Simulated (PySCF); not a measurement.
# Excited-state calculation of CH8ClNSi4

CH8ClNSi4, computed with TDDFT PBE0/def2-SVPD, vertical, gas phase, core orbitals frozen in the response (PySCF 2.14.0).

The geometry comes from this level: GFN2-xTB.

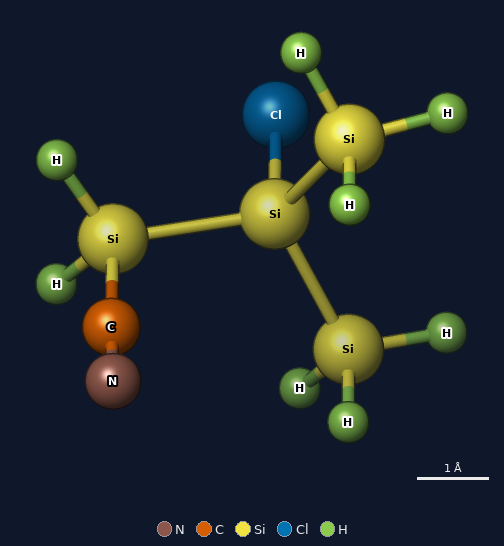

Figure 1. The input geometry (ball-and-stick view, seen at a tilt).

**The input**
```
{"job": {"kind": "uv", "xc": "PBE0", "basis": "def2-SVPD", "nstates": 6, "ntriplets": 2}, "charge": 0, "multiplicity": 1}
N     -1.813629    -1.057630    -2.797537
C     -1.930951    -0.780195    -1.691493
Si    -2.056900    -0.315569     0.111855
Si     0.151569     0.217527     0.718910
Si     1.557293    -1.664019     0.652984
Si     0.920829     2.148688    -0.376329
Cl     0.002212     0.740223     2.748522
H     -3.056994     0.759996     0.121534
H     -2.682007    -1.493959     0.726570
H      2.900748    -1.392031     1.171018
H      1.031804    -2.798625     1.417985
H      1.688950    -2.090662    -0.740116
H      1.026339     1.855836    -1.805693
H      2.238242     2.585222     0.093663
H      0.018081     3.293188    -0.222753
```

The first line tells a small driver script what to run in PySCF; the rest is the geometry in Å.

Run on 1 CPU thread, shared host.

Launch command:
```bash
OMP_NUM_THREADS=1 python <driver script> task.json out
```

**Output**
```
coarse grid: 15232 points
cycle   1  E = -1714.3051651732  dE =  1.971e-01  |g| = 4.140e-01  |ddm| = 4.716e+00
cycle   2  E = -1714.1758339489  dE =  1.293e-01  |g| = 8.369e-01  |ddm| = 1.596e+00
cycle   3  E = -1714.3526794757  dE = -1.768e-01  |g| = 1.281e-01  |ddm| = 1.003e+00
cycle   4  E = -1714.3563263539  dE = -3.647e-03  |g| = 4.178e-02  |ddm| = 2.159e-01
cycle   5  E = -1714.3567877335  dE = -4.614e-04  |g| = 8.878e-03  |ddm| = 7.421e-02
cycle   6  E = -1714.3568139128  dE = -2.618e-05  |g| = 1.068e-03  |ddm| = 1.913e-02
cycle   7  E = -1714.3568142454  dE = -3.326e-07  |g| = 3.545e-04  |ddm| = 2.669e-03
final grid: 124632 points
cycle   8  E = -1714.5542793781  dE = -1.242e-05  |g| = 2.508e-03  |ddm| = 5.118e-02
cycle   9  E = -1714.5542783104  dE =  1.068e-06  |g| = 3.402e-03  |ddm| = 9.470e-03
cycle  10  E = -1714.5542808459  dE = -2.536e-06  |g| = 1.309e-03  |ddm| = 4.635e-03
cycle  11  E = -1714.5542812412  dE = -3.953e-07  |g| = 6.576e-05  |ddm| = 1.218e-03
cycle  12  E = -1714.5542812425  dE = -1.277e-09  |g| = 3.386e-05  |ddm| = 2.394e-04
cycle  13  E = -1714.5542812429  dE = -4.193e-10  |g| = 7.812e-06  |ddm| = 9.030e-05
```

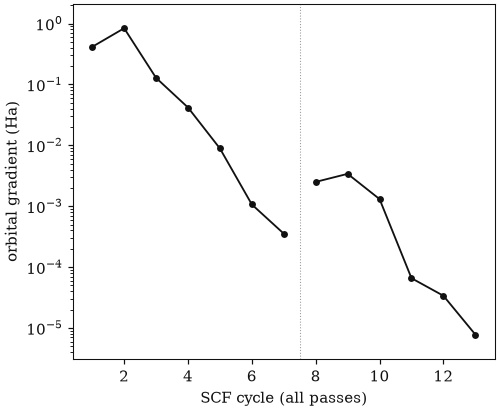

Figure 2. Convergence of the self-consistent field: orbital gradient against the SCF cycle. The dotted line marks the change from a coarse to the final integration grid. The first 7 cycles use a coarse grid, the final grid takes over at cycle 8, and the field converges after 13 cycles in all.

```
converged SCF energy = -1714.5542812429

Static polarisability (au): isotropic 146.001, principal 140.390 146.032 151.582

Singlet excitations
state   eV       nm        f      main configurations
  1   5.3450    232.0   0.00377   H->L 0.99
  2   5.4210    228.7   0.00625   H-1->L 0.97
  3   6.0162    206.1   0.00211   H-1->L+1 0.54, H->L+2 0.43
  4   6.1026    203.2   0.00810   H->L+1 0.73, H-1->L+2 0.26
  5   6.2435    198.6   0.02107   H->L+2 0.53, H-1->L+1 0.37
  6   6.3736    194.5   0.14059   H-1->L+2 0.67, H->L+1 0.23

Triplet excitations (Tamm-Dancoff, eV): 4.8432 4.8504
```

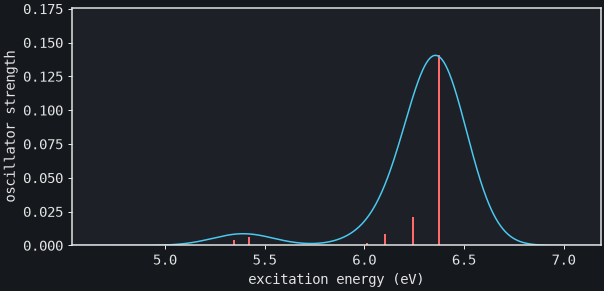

Figure 3. Computed excitations as sticks (degenerate states added up, dark ones marked on the axis), with a Gaussian envelope of 0.35 eV full width at half maximum, scaled to the tallest. Of the 6 states the lowest lies at 5.34 eV (f = 0.004); the strongest line is at 6.37 eV, or 195 nm (f = 0.141).

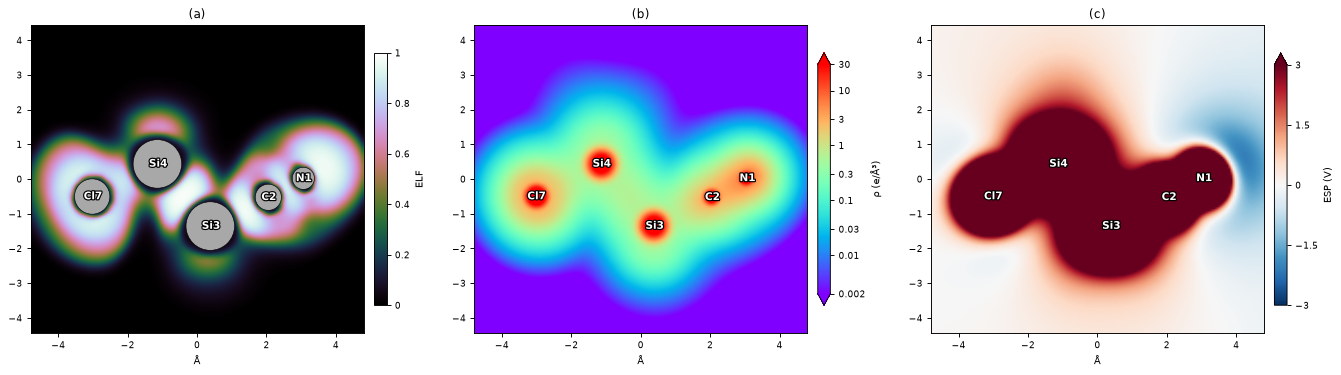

Figure 4. (a) ELF; (b) total electron density; (c) molecular electrostatic potential on the plane of atoms C2, Si3 and Si4. Grey discs, where drawn, cover atomic cores. C–N (1.15 Å): ρ at the midpoint is about 3.6 e/Å³; the ELF peaks at about 0.90 between the atoms (a multiple bond by its length, whose ELF region spreads away from the axis). Si–Si (2.35 Å): ρ is about 0.63 e/Å³ halfway; the ELF peaks at about 1 between the atoms (a covalent bond).

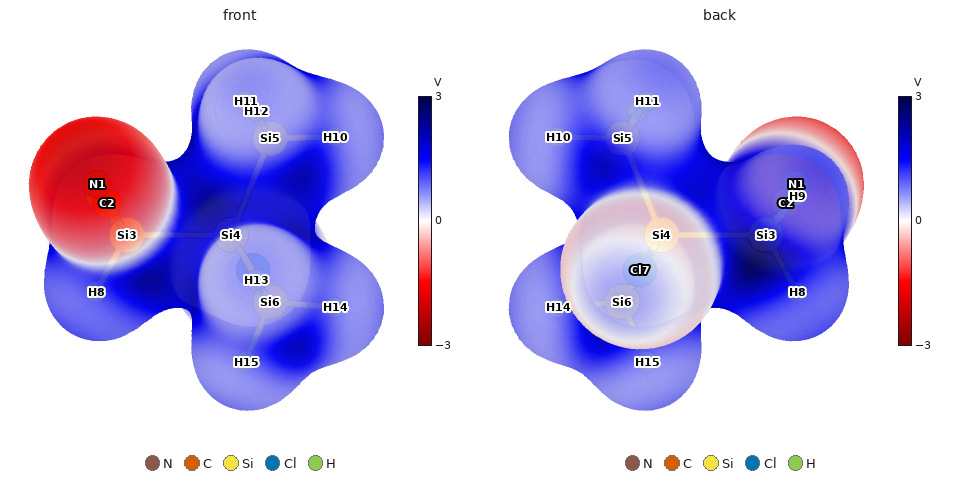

Figure 5. The electrostatic potential painted on the density surface at 0.004 e/bohr³, seen at a tilt and from behind; red is negative and blue positive. A positive charge is drawn to the negative regions and a negative charge to the positive ones.

**Key numbers**

- outcome: converged
- total energy: −1714.554281 hartree
- HOMO: −8.36 eV
- LUMO: −1.74 eV
- dipole moment: 2.43 D
- mean polarisability: 146.00 a.u.
- lowest singlet excitation: 5.34 eV
- wall time: 52 s
- peak memory: 0.96 GiB

Hardware used: one thread of Arm Neoverse V2. The machine was shared with other jobs.
